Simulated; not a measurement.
# Run report: TaO3, single-point calculation (part 1 of 2)

- system: TaO3 (slab, 4 atoms in the cell)
- method: DFT PBE+D3(BJ), scalar-relativistic, plane waves, PAW, spin-polarised

Figures and captions count atoms from 1; the log counts them from 0 in places.

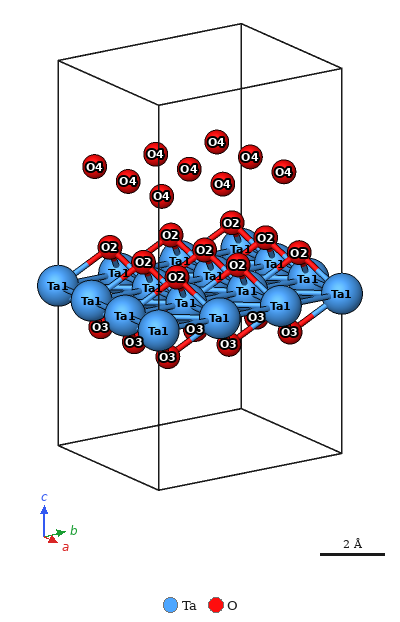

Fig. 1: The structure as given in the input (ball-and-stick view of the 3 × 3 repeat of the cell, with the vacuum cut short, seen slightly off an axis; atoms are numbered from 1 in the order of the input).

## The input
```yaml
crystal:
  lattice:
    - [3.0290624782, 0.0, 0.0]
    - [-1.5145312391, 2.6232450558, 0.0]
    - [0.0, 0.0, 19.2535936247]
  atoms:
    - { symbol: Ta, position: [0.0, 0.0, 0.266277398] }
    - { symbol: O, position: [0.3333333333, 0.6666666667, 0.324801372] }
    - { symbol: O, position: [0.6666666667, 0.3333333333, 0.207753424] }
    - { symbol: O, position: [0.8888888889, 0.1111111111, 0.4842521249], spin: 2.0 }
basis:
  ecutwfc: 420
kpoints:
  mp_grid: { grid: [9, 9, 1] }
hamiltonian:
  xc: pbe
  dispersion: d3bj
scf:
  occupations: { method: gaussian, width: 0.1 }
output:
  forces: true
  eigenvalues: true
  populations: true
  write_density: true
  write_potential: true
  elf: true
  volumetric_format: npy
magnetization:
  spin_polarized: true
efield:
  axis: 3
  dipole_correction: true
  ramp_width: 0.04
```

Run on 1 thread of Intel Xeon (Granite Rapids), 32 GiB of memory available, shared host.

Launched with:
```bash
dft run input.yaml --threads 1 --pin off --max-ram 3072MiB --backend cpu --events-out ev --progress --plain --runs-dir out
```

## The program's output
```
Engine: dft, x86_64-unknown-linux-gnu
Pseudopotentials: kind: paw
Pseudopotential: Ta, paw, valence charge 13, recommended cutoff 420 eV (normal), Ta.paw
Pseudopotential: O, paw, valence charge 6, recommended cutoff 420 eV (normal), O.paw
Functional definition: PBE
  parameter kappa = 0.804
  parameter beta = 0.06672455060314922
  exchange = pbe_x(kappa = kappa, mu = beta*pi^2/3)
  correlation = pbe_c(beta = beta)
Crystal: 4 atoms, lattice volume = 152.989 Å³
Basis set: ecut = 420 eV, 2957 PW (Γ), exchange–correlation on 48×48×270 points (8 copies of the dense FFT grid, shifted against one another)
Bands: 21, of which v1, the nominal top of the filled ones, is band 16 counted from 1 (15 counted from 0)
Symmetry: 2 space group operations
k-points: 25 of 81 (time reversal used)
Non-local potential: Ta, projectors of the file, l = 0: 3, l = 1: 2, l = 2: 2, l = 3: 1
Non-local potential: O, projectors of the file, l = 0: 2, l = 1: 2, l = 2: 1
PAW form: soft (Blöchl's): semilocal exchange-correlation on the pseudo side does not see the compensation charge
PAW one-centre angular grid: Ta, 590 points (default); XC on 64 Gauss nodes
PAW one-centre angular grid: O, 110 points (default); XC on 64 Gauss nodes
Starting moments: Σ|m| = 2 μB on 1 of 4 sites
Initial wavefunctions: pseudopotential atomic-orbital guess
Functional: x = pbe(κ = 0.804, μ = 0.2195149727645171), c = pbe(β = 0.06672455060314922)
SCF iter   1: F=—  HF=-11634.906291 eV  |F-HF|=—  |Δ(HF+E_count)|=         —  Δρ=4.65e-2 (↑4.34e-2 ↓4.65e-2)  dr2=2.09e1  dr2_m=6.69e-2  M=1.505 μB ∫|m|=1.531 μB  β_m=1.00  ethr=3.10e-3  p=0.000 e·Å  D=6.20e-6 V/Å  ΔV_dip=-0.00 eV  dr2_dipole=2.46e0  V_vac-E_F(+/−)=6.19/6.19 eV  ⟨swp⟩=6.3  Hψ=5084  notcnv=0
Mixer restart at iter 1: flushing history
efield: sawtooth ramp at fractional position 0.8260 (placed from the atoms, in the widest stretch of the axis that holds none; the zero of the levels goes with the place), width 0.0400; the density the first Hamiltonian is built on has a dipole p = 0.000 e·Å; the dipole correction subtracts the counter field D = 6.20e-6 V/Å, which shifts the + side's vacuum level by -0.00 eV against the − side's; the planar-averaged density in the ramp window peaks in size at 6.2e-6 e/Å³
preconditioner: auto → LDOS  [metal: Δε(μ)=0.027 eV  Ē_g=10.128 eV  σ=0.100 eV  W_gap=0.15  n_scr=12 (ndim 8)  ℏωp=13.1 eV  f_vac=0.586  D(μ)=4.84/eV (n_scr^D=14)]
spin=Collinear: LDOS preconditioning applied to the charge; magnetization (m = ρ↑ − ρ↓) channel mixes plain (no charge-response kernel on spin).
SCF iter   2: F=—  HF=-11633.353356 eV  |F-HF|=—  |Δ(HF+E_count)|=    1.55e0  Δρ=3.14e-2 (↑3.14e-2 ↓3.14e-2)  dr2=1.34e1  dr2_m=5.12e-3  M=1.536 μB ∫|m|=1.559 μB  β_m=0.58  ethr=3.10e-3  p=-0.039 e·Å  D=-4.56e-2 V/Å  ΔV_dip=0.88 eV  dr2_dipole=2.01e0  V_vac-E_F(+/−)=6.38/5.50 eV  ⟨swp⟩=2.0  Hψ=2152  notcnv=0  defer=33
density mixer auto → msr1: a metal under ldos (density of states about μ 1.38 of a free-electron gas's, 12 screened modes)
SCF iter   3: F=—  HF=-11631.562741 eV  |F-HF|=—  |Δ(HF+E_count)|=    1.79e0  Δρ=1.46e-2 (↑1.27e-2 ↓1.46e-2)  dr2=1.25e0  dr2_m=1.83e-1  M=1.776 μB ∫|m|=1.785 μB  β_m=0.76  ethr=3.10e-3  p=-0.112 e·Å  D=-1.33e-1 V/Å  ΔV_dip=2.55 eV  dr2_dipole=2.99e-1  V_vac-E_F(+/−)=7.22/4.67 eV  ⟨swp⟩=3.6  Hψ=2305  notcnv=0  defer=33
SCF iter   4: F=—  HF=-11631.662556 eV  |F-HF|=—  |Δ(HF+E_count)|=   9.98e-2  Δρ=8.96e-3 (↑3.91e-3 ↓8.96e-3)  dr2=1.31e-1  dr2_m=5.13e-2  M=1.986 μB ∫|m|=2.010 μB  β_m=0.88  ethr=3.10e-3  p=-0.124 e·Å  D=-1.47e-1 V/Å  ΔV_dip=2.82 eV  dr2_dipole=3.14e-2  V_vac-E_F(+/−)=7.74/4.91 eV  ⟨swp⟩=2.1  Hψ=1877  notcnv=0  defer=37
SCF iter   5: F=—  HF=-11631.688158 eV  |F-HF|=—  |Δ(HF+E_count)|=   2.56e-2  Δρ=2.88e-3 (↑1.42e-3 ↓2.88e-3)  dr2=2.19e-2  dr2_m=3.26e-3  M=1.952 μB ∫|m|=1.994 μB  β_m=0.94  ethr=4.22e-4  p=-0.116 e·Å  D=-1.37e-1 V/Å  ΔV_dip=2.63 eV  dr2_dipole=7.07e-3  V_vac-E_F(+/−)=7.68/5.05 eV  ⟨swp⟩=2.1  Hψ=1681  notcnv=0  defer=34
SCF iter   6: F=—  HF=-11631.689977 eV  |F-HF|=—  |Δ(HF+E_count)|=   1.82e-3  Δρ=1.70e-3 (↑1.07e-3 ↓1.70e-3)  dr2=1.42e-2  dr2_m=8.37e-4  M=1.945 μB ∫|m|=1.996 μB  β_m=0.86  ethr=7.07e-5  p=-0.109 e·Å  D=-1.29e-1 V/Å  ΔV_dip=2.49 eV  dr2_dipole=3.89e-3  V_vac-E_F(+/−)=7.55/5.06 eV  ⟨swp⟩=2.2  Hψ=2008  notcnv=0  defer=27
SCF iter   7: F=—  HF=-11631.689909 eV  |F-HF|=—  |Δ(HF+E_count)|=   6.83e-5  Δρ=1.08e-3 (↑3.00e-4 ↓1.08e-3)  dr2=5.96e-4  dr2_m=4.89e-4  M=1.926 μB ∫|m|=1.980 μB  β_m=0.93  ethr=4.57e-5  p=-0.106 e·Å  D=-1.25e-1 V/Å  ΔV_dip=2.40 eV  dr2_dipole=4.17e-7  V_vac-E_F(+/−)=7.50/5.09 eV  ⟨swp⟩=1.7  Hψ=1095  notcnv=0  defer=27
SCF iter   8: F=—  HF=-11631.690942 eV  |F-HF|=—  |Δ(HF+E_count)|=   1.03e-3  Δρ=1.04e-3 (↑1.64e-4 ↓1.04e-3)  dr2=4.64e-4  dr2_m=4.47e-4  M=1.926 μB ∫|m|=1.982 μB  β_m=0.97  ethr=1.92e-6  p=-0.103 e·Å  D=-1.22e-1 V/Å  ΔV_dip=2.35 eV  dr2_dipole=1.86e-6  V_vac-E_F(+/−)=7.46/5.11 eV  ⟨swp⟩=2.5  Hψ=1596  notcnv=0  defer=27
SCF iter   9: F=—  HF=-11631.692137 eV  |F-HF|=—  |Δ(HF+E_count)|=   1.20e-3  Δρ=1.05e-3 (↑1.30e-4 ↓1.05e-3)  dr2=6.61e-4  dr2_m=4.65e-4  M=1.924 μB ∫|m|=1.980 μB  β_m=0.39  ethr=1.50e-6  p=-0.101 e·Å  D=-1.20e-1 V/Å  ΔV_dip=2.30 eV  dr2_dipole=7.08e-5  V_vac-E_F(+/−)=7.41/5.11 eV  ⟨swp⟩=2.6  Hψ=1659  notcnv=0  defer=27
SCF iter  10: F=-11631.693422 eV  HF=-11631.693770 eV  |F-HF|=3.48e-4  |Δ(HF+E_count)|=   1.63e-3  Δρ=7.98e-4 (↑1.60e-4 ↓7.98e-4)  dr2=6.23e-4  dr2_m=2.96e-4  M=1.923 μB ∫|m|=1.979 μB  β_m=0.99  ethr=1.50e-6  p=-0.100 e·Å  D=-1.18e-1 V/Å  ΔV_dip=2.27 eV  dr2_dipole=1.53e-4  V_vac-E_F(+/−)=7.38/5.11 eV  ⟨swp⟩=2.8  Hψ=1697  notcnv=0  defer=27
SCF iter  11: F=-11631.694630 eV  HF=-11631.694821 eV  |F-HF|=1.91e-4  |Δ(HF+E_count)|=   1.05e-3  Δρ=5.33e-4 (↑1.21e-4 ↓5.33e-4)  dr2=3.46e-4  dr2_m=1.15e-4  M=1.930 μB ∫|m|=1.983 μB  β_m=1.00  ethr=1.50e-6  p=-0.102 e·Å  D=-1.21e-1 V/Å  ΔV_dip=2.33 eV  dr2_dipole=6.20e-5  V_vac-E_F(+/−)=7.42/5.09 eV  ⟨swp⟩=2.8  Hψ=1645  notcnv=0  defer=27
SCF iter  12: F=-11631.693124 eV  HF=-11631.693352 eV  |F-HF|=2.28e-4  |Δ(HF+E_count)|=   1.47e-3  Δρ=1.17e-3 (↑8.54e-5 ↓1.17e-3)  dr2=9.63e-4  dr2_m=4.91e-4  M=1.930 μB ∫|m|=1.984 μB  β_m=1.00  ethr=1.12e-6  p=-0.104 e·Å  D=-1.23e-1 V/Å  ΔV_dip=2.38 eV  dr2_dipole=1.72e-4  V_vac-E_F(+/−)=7.47/5.10 eV  ⟨swp⟩=2.9  Hψ=1912  notcnv=0  defer=27  recentre
SCF iter  13: F=-11631.694597 eV  HF=-11631.694911 eV  |F-HF|=3.14e-4  |Δ(HF+E_count)|=   1.56e-3  Δρ=6.25e-4 (↑1.43e-4 ↓6.25e-4)  dr2=5.29e-4  dr2_m=1.42e-4  M=1.925 μB ∫|m|=1.977 μB  β_m=1.00  ethr=1.12e-6  p=-0.102 e·Å  D=-1.20e-1 V/Å  ΔV_dip=2.32 eV  dr2_dipole=1.01e-4  V_vac-E_F(+/−)=7.42/5.10 eV  ⟨swp⟩=3.1  Hψ=2040  notcnv=0  defer=26
SCF iter  14: F=-11631.694869 eV  HF=-11631.694874 eV  |F-HF|=5.50e-6  |Δ(HF+E_count)|=   3.68e-5  Δρ=5.95e-4 (↑1.05e-4 ↓5.95e-4)  dr2=2.12e-4  dr2_m=1.29e-4  M=1.926 μB ∫|m|=1.977 μB  β_m=1.00  ethr=1.12e-6  p=-0.104 e·Å  D=-1.23e-1 V/Å  ΔV_dip=2.36 eV  dr2_dipole=2.52e-5  V_vac-E_F(+/−)=7.47/5.10 eV  ⟨swp⟩=2.6  Hψ=1757  notcnv=0  defer=26
SCF iter  15: F=-11631.695110 eV  HF=-11631.695109 eV  |F-HF|=1.23e-6  |Δ(HF+E_count)|=   2.35e-4  Δρ=1.25e-4 (↑1.91e-5 ↓1.25e-4)  dr2=8.59e-6  dr2_m=6.01e-6  M=1.927 μB ∫|m|=1.979 μB  β_m=1.00  ethr=6.83e-7  p=-0.104 e·Å  D=-1.23e-1 V/Å  ΔV_dip=2.36 eV  dr2_dipole=8.51e-7  V_vac-E_F(+/−)=7.46/5.10 eV  ⟨swp⟩=2.8  Hψ=1620  notcnv=0  defer=26
SCF iter  16: F=-11631.695116 eV  HF=-11631.695117 eV  |F-HF|=1.88e-7  |Δ(HF+E_count)|=   7.59e-6  Δρ=9.60e-5 (↑1.99e-5 ↓9.60e-5)  dr2=6.32e-6  dr2_m=2.97e-6  M=1.927 μB ∫|m|=1.978 μB  β_m=0.91  ethr=2.77e-8  p=-0.104 e·Å  D=-1.23e-1 V/Å  ΔV_dip=2.37 eV  dr2_dipole=2.84e-7  V_vac-E_F(+/−)=7.47/5.10 eV  ⟨swp⟩=3.2  Hψ=1716  notcnv=0  defer=26
SCF iter  17: F=-11631.695124 eV  HF=-11631.695124 eV  |F-HF|=2.26e-7  |Δ(HF+E_count)|=   7.10e-6  Δρ=1.96e-5 (↑7.75e-6 ↓1.96e-5)  dr2=4.39e-7  dr2_m=1.68e-7  M=1.927 μB ∫|m|=1.979 μB  β_m=0.96  ethr=2.04e-8  p=-0.104 e·Å  D=-1.23e-1 V/Å  ΔV_dip=2.37 eV  dr2_dipole=8.87e-8  V_vac-E_F(+/−)=7.47/5.10 eV  ⟨swp⟩=2.5  Hψ=1588  notcnv=0  defer=26
SCF iter  18: F=-11631.695124 eV  HF=-11631.695124 eV  |F-HF|=8.14e-8  |Δ(HF+E_count)|=   3.67e-7  Δρ=1.63e-5 (↑4.19e-6 ↓1.63e-5)  dr2=1.84e-7  dr2_m=8.51e-8  M=1.927 μB ∫|m|=1.979 μB  β_m=0.80  ethr=1.41e-9  p=-0.104 e·Å  D=-1.23e-1 V/Å  ΔV_dip=2.37 eV  dr2_dipole=3.46e-11  V_vac-E_F(+/−)=7.47/5.10 eV  ⟨swp⟩=3.0  Hψ=1641  notcnv=0  defer=26
SCF iter  19: F=-11631.695124 eV  HF=-11631.695124 eV  |F-HF|=8.04e-9  |Δ(HF+E_count)|=   2.94e-7  Δρ=5.36e-6 (↑9.88e-7 ↓5.36e-6)  dr2=1.67e-8  dr2_m=1.07e-8  M=1.927 μB ∫|m|=1.979 μB  β_m=0.90  ethr=5.93e-10  p=-0.104 e·Å  D=-1.23e-1 V/Å  ΔV_dip=2.37 eV  dr2_dipole=4.91e-11  V_vac-E_F(+/−)=7.47/5.10 eV  ⟨swp⟩=2.8  Hψ=1621  notcnv=0  defer=26
SCF iter  20: F=-11631.695124 eV  HF=-11631.695124 eV  |F-HF|=6.62e-10  |Δ(HF+E_count)|=   1.90e-8  Δρ=2.02e-6 (↑5.35e-7 ↓2.02e-6)  dr2=2.79e-9  dr2_m=1.42e-9  M=1.927 μB ∫|m|=1.979 μB  ethr=5.38e-11  p=-0.104 e·Å  D=-1.23e-1 V/Å  ΔV_dip=2.37 eV  dr2_dipole=2.81e-14  V_vac-E_F(+/−)=7.47/5.10 eV  ⟨swp⟩=11.5  Hψ=7733  notcnv=0
SCF 1 converged in 20 iterations: F = -11631.695124 eV  dr2 = 2.79e-9
  greatest PAW one-centre occupation: 0.999 electrons in one spin orbital (limit 2), on the Ta atom at site 0 (counted from 0), in its partial waves of l = 0
```

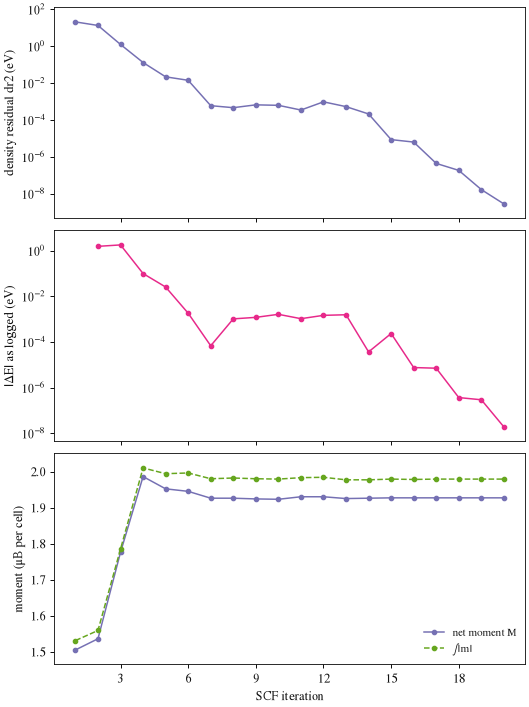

Fig. 2: Convergence of the self-consistent field: density residual dr2, size of the energy change and magnetic moment against the SCF iteration. The residual comes down, with one marked jump up, by a factor of about 3, at step 12. The net moment goes from 1.5 to 1.9 μB per cell.

Time and hardware: the PBE+D3(BJ) single point behind this (4 atoms in its input) needed 16 s (wall time) on one thread of Intel Xeon 6975P-C (Granite Rapids). The machine was shared, so the time is rough. The program was a development build.
